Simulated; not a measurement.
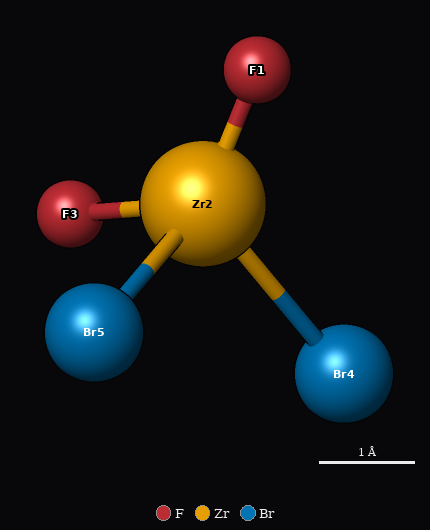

*The input geometry (ball-and-stick view, seen at a tilt; atoms are numbered from 1 in the order of the input). Sticks mark near contacts.*

ZrBr₂F₂: single-point calculation

The run: single-point calculation of ZrBr₂F₂, SMILES [F][Zr]([F])([Br])[Br]. Method and program: RKS CCSD(T)-d4/def2-SVP.

The geometry was changed on purpose from one at this level: PBE0-D4/def2-TZVP.

## The input
```yaml
crystal:
  periodic: [false, false, false]
  atoms:
    - {symbol: F, position_ang: [0.263188, -0.691496, 1.770282]}
    - {symbol: Zr, position_ang: [0.148582, -0.144300, 0.306055]}
    - {symbol: F, position_ang: [1.202850, -0.953598, -1.062249]}
    - {symbol: Br, position_ang: [-2.075158, -0.334573, -1.040401]}
    - {symbol: Br, position_ang: [0.855661, 2.306932, -0.098626]}
basis:
  gaussian: {orbitals: def2-SVP, nuclear_model: gaussian}
hamiltonian: {xc: {name: CCSD(T)}, dispersion: d4}
output: {forces: true}
```

Hardware: 4 threads of Intel Xeon @ 2.50GHz, 180 GiB of memory available, shared host.

Launched with:
```bash
dft run in.yaml --threads 4 --pin off --events-out ev --progress --plain --max-ram 10444MiB
```

## Output
```
Error: YAML parse error: error: line 11 column 19: hamiltonian.xc: no functional is named "CCSD(T)"; the names, which are not case-sensitive, are SVWN5, SPW92, PBE, PBE0, PBEsol, revPBE, revPBE0, RPBE, rPW86-PBE, HSE06, wPBEh, LC-wPBE, HISS, HF, BLYP, B3LYP, B3LYP5, BHLYP, CAM-B3LYP, r2SCAN, r2SCANh, r2SCAN0, r2SCAN50, B97, wB97, wB97X, wB97X-V, B97M-V, wB97M-V, B2PLYP, B2GP-PLYP, PBE0-DH, PBE-QIDH
  --> <input>:11:19
   |
 9 | basis:
10 |   gaussian: {orbitals: def2-SVP, nuclear_model: gaussian}
11 | hamiltonian: {xc: {name: CCSD(T)}, dispersion: d4}
   |                   ^ hamiltonian.xc: no functional is named "CCSD(T)"; the names, which are not case-sensitive, are SVWN5, SPW92, PBE, PBE0, PBEsol, revPBE, revPBE0, RPBE, rPW86-PBE, HSE06, wPBEh, LC-wPBE, HISS, HF, BLYP, B3LYP, B3LYP5, BHLYP, CAM-B3LYP, r2SCAN, r2SCANh, r2SCAN0, r2SCAN50, B97, wB97, wB97X, wB97X-V, B97M-V, wB97M-V, B2PLYP, B2GP-PLYP, PBE0-DH, PBE-QIDH
12 | output: {forces: true}
   |
```

## Outcome

```tsv
quantity	value
outcome	refused by the program
```

This input holds a deliberate fault: method. The program refused the input: “YAML parse error: error: line 11 column 19: hamiltonian.xc: no functional is named "CCSD(T)" …”
